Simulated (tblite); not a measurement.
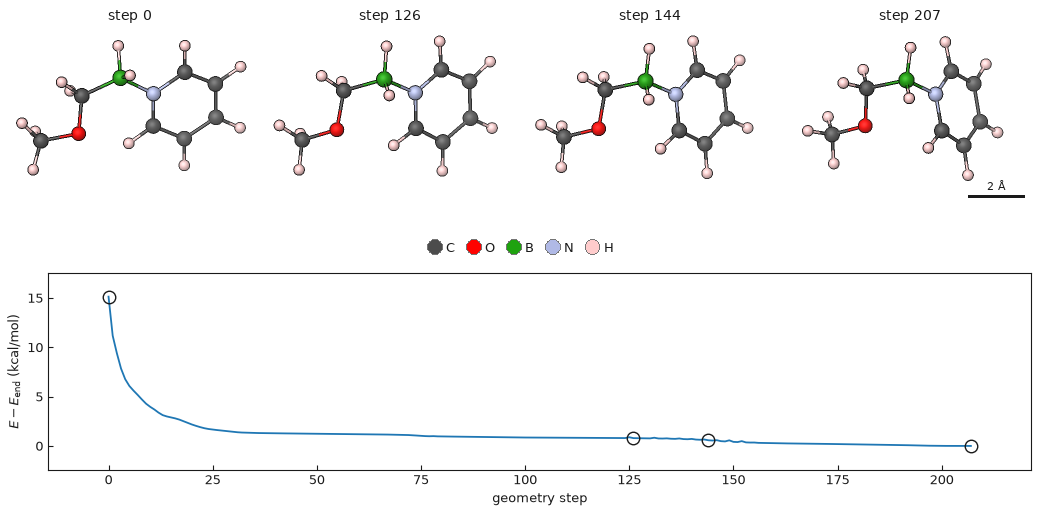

Frames of a relaxation of C$_{7}$H$_{12}$BNO, marked on the history of the run. A ball-and-stick model, seen at a tilt.

Level of theory: GFN2-xTB geometry optimisation, gas phase in tblite. 

Describe the path.

Answer. The atom that moves furthest after the best rigid fit is an H atom (1.90 Å). Largest moves by element: H 1.90 Å, C 1.08 Å, B 0.75 Å, O 0.65 Å, N 0.46 Å. Among the contacts that change: B–C 1.552 → 1.652 Å, C–N 1.368 → 1.330 Å, C–O 1.388 → 1.424 Å, B–N 1.520 → 1.554 Å. Among the angles between lasting bonds that change: C–B–N 117.3° → 102.3°, C–O–C 102.2° → 113.2°, H–B–H 104.0° → 114.1°. Among other motions, torsion angles change about B–N by about 70°. Over 207 geometry steps the energy falls by 15.1 kcal/mol. From step 0 to 126: an H atom moves most (0.94 Å), energy −14.3 kcal/mol. From step 126 to 144: an H atom moves most (0.51 Å), energy −0.22 kcal/mol. From step 144 to 207: an H atom moves most (0.79 Å), energy −0.57 kcal/mol.

| step | E − E(0), kcal/mol |
| --- | --- |
| 0 | 0.00 |
| 1 | -3.96 |
| 2 | -5.74 |
| 3 | -7.29 |
| 4 | -8.37 |
| 5 | -9.06 |
| 6 | -9.53 |
| 7 | -9.96 |
| 8 | -10.42 |
| 9 | -10.85 |
| 10 | -11.17 |
| 20 | -12.96 |
| 31 | -13.75 |
| 41 | -13.86 |
| 51 | -13.90 |
| 62 | -13.94 |
| 72 | -14.03 |
| 83 | -14.19 |
| 93 | -14.24 |
| 103 | -14.29 |
| 114 | -14.31 |
| 124 | -14.34 |
| 134 | -14.37 |
| 145 | -14.59 |
| 155 | -14.79 |
| 166 | -14.89 |
| 176 | -14.96 |
| 186 | -15.02 |
| 197 | -15.11 |
| 207 | -15.13 |

The GFN2-xTB geometry optimisation behind this (22 atoms in its input) took 1.4 s of wall time on one thread of Arm Neoverse V2, with a peak memory of 0.18 GiB. The host was shared with other jobs, which can slow a run.
